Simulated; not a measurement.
## In8SbAs7: geometry relaxation (part 1 of 2)

System: In8SbAs7 (F-43m, 16 atoms in the cell).
Method: DFT PBEsol, scalar-relativistic, plane waves, PAW, no spin polarisation.

The structure was built on a prototype by a generator; it need not be a known phase.

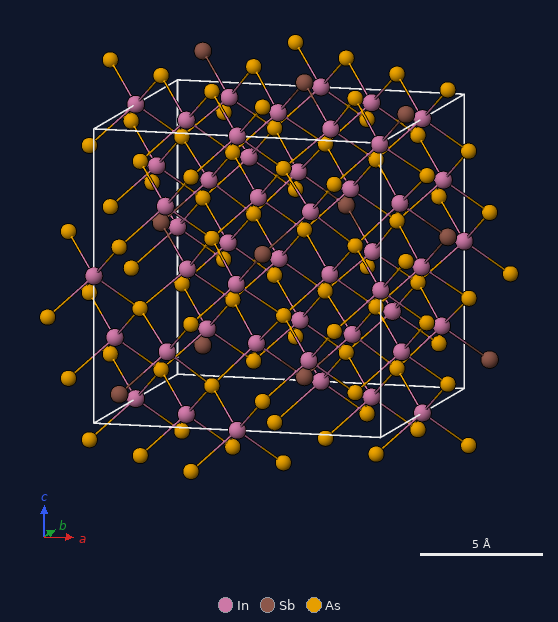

*The structure as given in the input (ball-and-stick view of the cell 4 times as large as that of the calculation, set on its symmetry axes, seen slightly off an axis; bonded neighbours outside the cell are drawn too).*

Near neighbours in the crystal (not all of them lie inside the picture): In has 3 As at 2.63 Å and 1 Sb at 2.75 Å; In has 4 As at 2.65 to 2.66 Å; Sb has 4 In at 2.75 Å; As has 4 In at 2.63 to 2.66 Å.

The input
```yaml
crystal:
  lattice:
    - [-6.1426437354, 0.0, 6.1426437354]
    - [-6.1426437354, -6.1426437354, 0.0]
    - [0.0, -6.1426437354, 6.1426437354]
  atoms:
    - { symbol: In, position: [-0.0044369574, 0.5133108721, -0.0044369574] }
    - { symbol: In, position: [-0.0044369574, -0.0044369574, -0.0044369574] }
    - { symbol: In, position: [-0.0009372905, 0.5003124302, 0.5003124302] }
    - { symbol: In, position: [-0.0044369574, -0.0044369574, 0.5133108721] }
    - { symbol: In, position: [0.5003124302, 0.5003124302, -0.0009372905] }
    - { symbol: In, position: [0.5133108721, -0.0044369574, -0.0044369574] }
    - { symbol: In, position: [0.5003124302, 0.5003124302, 0.5003124302] }
    - { symbol: In, position: [0.5003124302, -0.0009372905, 0.5003124302] }
    - { symbol: Sb, position: [0.125, 0.125, 0.125] }
    - { symbol: As, position: [0.1254778394, 0.6245221606, 0.1254778394] }
    - { symbol: As, position: [0.1254778394, 0.1254778394, 0.6245221606] }
    - { symbol: As, position: [0.1254778394, 0.6245221606, 0.6245221606] }
    - { symbol: As, position: [0.6245221606, 0.1254778394, 0.1254778394] }
    - { symbol: As, position: [0.6245221606, 0.6245221606, 0.1254778394] }
    - { symbol: As, position: [0.6245221606, 0.1254778394, 0.6245221606] }
    - { symbol: As, position: [0.625, 0.625, 0.625] }
basis:
  ecutwfc: 420
kpoints:
  mp_grid: { grid: [6, 6, 6] }
hamiltonian:
  xc: pbesol
scf:
  occupations: { method: gaussian, width: 0.1 }
output:
  forces: true
  stress: true
  eigenvalues: true
relax:
  adjacent_minimum: "off"
  f_tol: 0.0015
  max_steps: 50
  cell: { stress_tol: 0.02 }
```

Launched with:
```bash
dft run input.yaml --threads 4 --pin off --max-ram 10240MiB --backend cpu --events-out ev --progress --plain --runs-dir out
```

Output
```
Engine: dft, x86_64-unknown-linux-gnu
Pseudopotentials: kind: paw
Pseudopotential: In, paw, valence charge 13, recommended cutoff 420 eV (normal), In.paw
Pseudopotential: Sb, paw, valence charge 15, recommended cutoff 420 eV (normal), Sb.paw
Pseudopotential: As, paw, valence charge 15, recommended cutoff 420 eV (normal), As.paw
Functional definition: PBEsol
  exchange = pbesol_x
  correlation = pbesol_c
Crystal: 16 atoms, lattice volume = 463.549 Å³
Basis set: ecut = 420 eV, 9185 PW (Γ), exchange–correlation on 120×120×120 points (8 copies of the dense FFT grid, shifted against one another)
Bands: 135, of which v1, the nominal top of the filled ones, is band 112 counted from 1 (111 counted from 0)
Symmetry: 24 space group operations
Space group: F-43m (ITA 216), of the structure as read, at distance tolerance 7.7e-5 Å
k-points: 16 of 216 (time reversal used)
Non-local potential: In, projectors of the file, l = 0: 2, l = 1: 2, l = 2: 2, l = 3: 2
Non-local potential: Sb, projectors of the file, l = 0: 2, l = 1: 2, l = 2: 2, l = 3: 2
Non-local potential: As, projectors of the file, l = 0: 2, l = 1: 2, l = 2: 3, l = 3: 1
PAW form: soft (Blöchl's): semilocal exchange-correlation on the pseudo side does not see the compensation charge
PAW frozen core: In, regenerated for the run's functional, and the local potential with it (the file was generated under x = pbe(κ = 0.804, μ = 0.2195149727645171), c = pbe(β = 0.06672455060314922))
PAW frozen core: Sb, regenerated for the run's functional, and the local potential with it (the file was generated under x = pbe(κ = 0.804, μ = 0.2195149727645171), c = pbe(β = 0.06672455060314922))
PAW frozen core: As, regenerated for the run's functional, and the local potential with it (the file was generated under x = pbe(κ = 0.804, μ = 0.2195149727645171), c = pbe(β = 0.06672455060314922))
PAW one-centre angular grid: In, 590 points (default); XC on 64 Gauss nodes
PAW one-centre angular grid: Sb, 590 points (default); XC on 64 Gauss nodes
PAW one-centre angular grid: As, 590 points (default); XC on 64 Gauss nodes
Initial density: superposition of atomic densities (neutral atoms: chi_scale 0, normalization atom), corrected by the library's trained network
Initial wavefunctions: pseudopotential atomic-orbital guess
Functional: x = pbesol(κ = 0.804, μ = 0.12345679012345678), c = pbesol(β = 0.046)
SCF iter   1: F=—  HF=-84305.327561 eV  |F-HF|=—  |Δ(HF+E_count)|=         —  Δρ=4.52e-3  dr2=1.66e-1  ethr=1.77e-3  ⟨swp⟩=6.3  Hψ=8494  notcnv=0  defer=8
preconditioner: auto → Resta (q_TF=auto, 2.417 Å⁻¹)  ε∞=3.3  [insulator: Δε(μ)=0.528 eV  Ē_g=13.606 eV  σ=0.100 eV  W_gap=0.80  n_scr=112 (ndim 8)  ℏωp=20.7 eV  f_vac=0.111  D(μ)=0.24/eV (n_scr^D=0)  ε∞_Penn≈3.3]
SCF iter   2: F=—  HF=-84305.273121 eV  |F-HF|=—  |Δ(HF+E_count)|=   5.44e-2  Δρ=2.01e-3  dr2=3.09e-2  ethr=7.40e-5  ⟨swp⟩=2.2  Hψ=3176  notcnv=0  defer=20
SCF iter   3: F=—  HF=-84305.266929 eV  |F-HF|=—  |Δ(HF+E_count)|=   6.19e-3  Δρ=5.74e-4  dr2=2.77e-3  ethr=1.38e-5  ⟨swp⟩=2.3  Hψ=3420  notcnv=0  defer=20
SCF iter   4: F=—  HF=-84305.267236 eV  |F-HF|=—  |Δ(HF+E_count)|=   3.06e-4  Δρ=2.73e-4  dr2=5.52e-4  ethr=1.24e-6  ⟨swp⟩=2.0  Hψ=3697  notcnv=0  defer=20
SCF iter   5: F=—  HF=-84305.267653 eV  |F-HF|=—  |Δ(HF+E_count)|=   4.17e-4  Δρ=5.66e-5  dr2=1.80e-5  ethr=2.47e-7  ⟨swp⟩=2.0  Hψ=3697  notcnv=0  defer=20
SCF iter   6: F=—  HF=-84305.267875 eV  |F-HF|=—  |Δ(HF+E_count)|=   2.22e-4  Δρ=2.65e-5  dr2=3.63e-6  ethr=8.04e-9  ⟨swp⟩=2.0  Hψ=3697  notcnv=0  defer=20
SCF iter   7: F=—  HF=-84305.267873 eV  |F-HF|=—  |Δ(HF+E_count)|=   1.74e-6  Δρ=7.16e-6  dr2=2.23e-7  ethr=1.62e-9  ⟨swp⟩=2.0  Hψ=3697  notcnv=0  defer=20
SCF iter   8: F=-84305.267873 eV  HF=-84305.267873 eV  |F-HF|=6.05e-8  |Δ(HF+E_count)|=   3.37e-7  Δρ=3.09e-6  dr2=6.35e-8  ethr=4.46e-11  ⟨swp⟩=11.2  Hψ=11128  notcnv=0
SCF 1 converged in 8 iterations: F = -84305.267873 eV  dr2 = 6.35e-8
  greatest PAW one-centre occupation: 0.999 electrons in one spin orbital (limit 2), on the As atom at site 13 (counted from 0), in its partial waves of l = 2
relax step   1: F+E_penalty+E_count = -84305.26787332 eV  Δ(F+E_penalty+E_count) = +0.000e0 eV  max|allowed force component| = 8.779e-4 eV/Å  Δτ_max = 0.0000 Å  P = +0.001 GPa  Ω = 463.549 Å³  (8 SCF iters, dr2 threshold 1.00e-7 eV, accepted)
Initial density: handed on by an earlier stage of this run
Initial wavefunctions: pseudopotential atomic-orbital guess (no wavefunctions were taken with the density)
iter 1 solved again at ethr=2.28e-7 eV; its pass at ethr=3.10e-3 eV (dr2=5.11e-4 eV) is discarded
SCF iter   1: F=—  HF=-84305.267678 eV  |F-HF|=—  |Δ(HF+E_count)|=         —  Δρ=3.26e-6  dr2=6.35e-8  ethr=2.28e-7  ⟨swp⟩=3.0  Hψ=13928  notcnv=0
eigensolver tolerance schedule: the retry pair's looser diagonalisation over-reported the residual by 8047.76 of it (diagonalisation noise at 1.45 of the residual, at the tolerance the schedule requests for it); recorded, not acted on — ethr = c·dr2/N_el stays at c = 1.0e-1
preconditioner: auto → Resta (q_TF=auto, 2.417 Å⁻¹)  ε∞=3.3  [insulator: Δε(μ)=0.527 eV  Ē_g=13.629 eV  σ=0.100 eV  W_gap=0.80  n_scr=112 (ndim 8)  ℏωp=20.7 eV  f_vac=0.095  D(μ)=0.24/eV (n_scr^D=0)  ε∞_Penn≈3.3]
SCF iter   2: F=—  HF=-84305.267873 eV  |F-HF|=—  |Δ(HF+E_count)|=   1.95e-4  Δρ=1.26e-6  dr2=8.23e-9  ethr=2.84e-11  ⟨swp⟩=3.0  Hψ=5244  notcnv=0
SCF iter   3: F=—  HF=-84305.267873 eV  |F-HF|=—  |Δ(HF+E_count)|=   1.30e-8  Δρ=8.09e-7  dr2=3.47e-9  ethr=3.67e-12  ⟨swp⟩=2.0  Hψ=3953  notcnv=0
SCF iter   4: F=—  HF=-84305.267873 eV  |F-HF|=—  |Δ(HF+E_count)|=   1.13e-8  Δρ=1.79e-7  dr2=2.52e-10  ethr=1.55e-12  ⟨swp⟩=2.0  Hψ=2673  notcnv=0
SCF iter   5: F=-84305.267873 eV  HF=-84305.267873 eV  |F-HF|=2.91e-11  |Δ(HF+E_count)|=  4.95e-10  Δρ=5.90e-8  dr2=2.26e-11  ethr=1.00e-12  ⟨swp⟩=6.9  Hψ=11044  notcnv=0
SCF 2 converged in 5 iterations: F = -84305.267873 eV  dr2 = 2.26e-11
  greatest PAW one-centre occupation: 0.999 electrons in one spin orbital (limit 2), on the As atom at site 12 (counted from 0), in its partial waves of l = 2
relax step   2: F+E_penalty+E_count = -84305.26787339 eV  Δ(F+E_penalty+E_count) = -7.289e-8 eV  max|allowed force component| = 8.675e-4 eV/Å  Δτ_max = 0.0000 Å  P = +0.001 GPa  Ω = 463.549 Å³  stress off target by 8.66e-4 GPa  SCF on the basis re-selected at this cell (its energy is not comparable with the rows above)  (5 SCF iters)
```

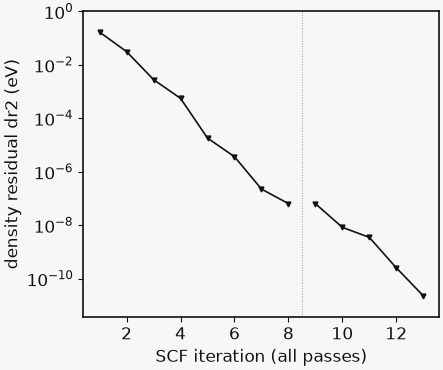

*Convergence of the self-consistent field: density residual dr2 against the SCF iteration. The dotted lines part the SCF passes of the relaxation: geometry steps, rejected trials and re-solves on a re-selected basis.*

The passes take 8 and 5 iterations.

```
basis re-selected at this cell: Δ(F+E_penalty+E_count) = -7.289e-8 eV, ΔP = +0.000 GPa vs the last step (what re-selecting the basis moved, of the pressure what is left beyond the Pulay correction that the steps carried, after the strain that the cell walked since its last selection, with what the two solves' SCF thresholds leave and, on support functions, any second-order correction that the steps lacked; it is no measure of the basis error at this ecutwfc). This SCF's stress stands 8.66e-4 GPa from its target on what of the cell is left free (relax.cell.stress_tol is 2.00e-2 GPa) and its largest allowed force component is 8.68e-4 eV/Å (relax.f_tol is 1.50e-3 eV/Å): within both
SCF converged after 5 iterations
Free energy (F): -84305.267873 eV
Harris-Foulkes:  -84305.267873 eV  (|F-HF|=2.91e-11)
Internal energy: -84305.266657 eV  (E = F + TS)
E sigma→0 (E₀):  -84305.267265 eV
Entropy (-TS):   -0.001216 eV (-0.076 meV/atom)
Fermi energy:    7.495561 eV
--- Per-component energies (eV) ---
  E_band       = -2525.327327
  E_kinetic    = 2877.569484
  E_local      = -26404.001049  (includes V_loc(G=0)·N_el)
  E_nonlocal   = -1365.243163
  E_hartree    = 12560.846704
  E_xc         = -2393.250007
  E_vxc        = -1447.077672  (∫ρ·V_xc dr)
  E_paw        = -49728.462634  (= ΣΔE_a)
  E_vpaw       = -1308.268695  (= ΣTr[D̂ρ^β])
  E_aug_tail   = 0.000265  (compensation charges beyond the density's cutoff)
  E_ewald      = -19861.710334
  E_core_change = 8.984078  (= ΣΔE_core)
  E_smearing   = -0.001216  (= −TS)
  E_closure    = 0.000000  (closes the sum)
  Σ components = -84305.267873   (vs F -84305.267873, Δ=0.00e0)
--- Forces (eV/Å), atoms counted from 1 ---
  atom   1  In     0.00086753     0.00086753     0.00086753
  atom   2  In    -0.00086753    -0.00086753     0.00086753
  atom   3  In     0.00011793    -0.00011793    -0.00011793
  atom   4  In    -0.00086753     0.00086753    -0.00086753
  atom   5  In    -0.00011793     0.00011793    -0.00011793
  atom   6  In     0.00086753    -0.00086753    -0.00086753
  atom   7  In    -0.00011793    -0.00011793     0.00011793
  atom   8  In     0.00011793     0.00011793     0.00011793
  atom   9  Sb    -0.00000000    -0.00000000    -0.00000000
  atom  10  As    -0.00000000    -0.00000000    -0.00027879
  atom  11  As     0.00027879    -0.00000000     0.00000000
  atom  12  As    -0.00000000    -0.00027879     0.00000000
  atom  13  As    -0.00000000     0.00027879     0.00000000
  atom  14  As    -0.00027879    -0.00000000     0.00000000
  atom  15  As    -0.00000000    -0.00000000     0.00027879
  atom  16  As    -0.00000000    -0.00000000    -0.00000000
  max |Σ_I F_I| component: 4.78e-16 eV/Å
--- Stress (GPa, compression-positive) ---
        0.000866       0.000000       0.000000
       -0.000000       0.000866       0.000000
        0.000000       0.000000       0.000866
  P = ⅓ Tr σ = 0.0009 GPa (0.009 kbar)
--- Band table (eV; the first three rows and the last of 16) ---
  k-point 0: bands = ["-27.7191", "-27.7191", "-27.7191", "-27.7122", "-27.7122", "-27.6683", "-27.6683", "-27.6683", "-27.6680", "-27.6680", "-27.6680", "-27.6639", "-27.6638", "-27.6638", "-27.6638", "-27.6637", "-27.6637", "-27.6623", "-27.6623", "-27.6623", "-27.6619", "-27.6619", "-27.6619", "-27.6548", "-27.6546", "-27.6546", "-27.6546", "-27.6545", "-27.6545", "-27.6520", "-27.6520", "-27.6519", "-27.6519", "-27.6519", "-27.6516", "-20.7069", "-20.7069", "-20.7069", "-20.6854", "-20.6854", "-7.1371", "-7.1178", "-7.1178", "-7.0680", "-7.0680", "-7.0680", "-6.9881", "-6.9735", "-6.9735", "-6.9735", "-6.9448", "-6.9448", "-6.9448", "-6.9134", "-6.9134", "-6.9068", "-6.9068", "-6.9068", "-6.8858", "-6.8858", "-6.8858", "-6.8746", "-6.8746", "-6.8746", "-6.8690", "-6.8690", "-6.8535", "-6.8535", "-6.8535", "-6.8255", "-6.8255", "-6.8255", "-6.7881", "-6.7881", "-6.7881", "-6.7738", "-6.7738", "-6.7659", "-6.7659", "-6.7659", "-4.2808", "-2.9873", "-2.9873", "-2.9873", "-2.8041", "-2.4851", "-2.4851", "-1.4588", "1.5806", "1.5806", "1.5806", "1.6200", "1.7415", "1.7415", "1.7415", "5.0921", "5.0921", "5.0921", "5.1290", "5.1290", "5.1290", "6.2690", "6.2690", "6.3679", "6.3679", "6.3679", "6.5532", "6.5532", "6.5532", "6.8909", "7.4357", "7.4357", "7.4357", "8.0630", "8.0630", "8.0630", "8.4040", "8.8713", "8.8713", "8.9532", "9.2682", "9.2682", "9.2682", "11.1240", "11.1240", "11.1240", "11.8534", "11.8534", "11.8534", "11.8695", "11.8695", "11.8695", "11.9883", "11.9883", "13.7105"]
```

Cost: a run of the PBEsol cell relaxation behind this (16 atoms in its input) needed 88 s of wall time on 4 threads of Intel Xeon Platinum 8259CL (Skylake/Cascade Lake), with a peak memory of 2 GiB. The host was shared, so the time is rough. The program was a development build.
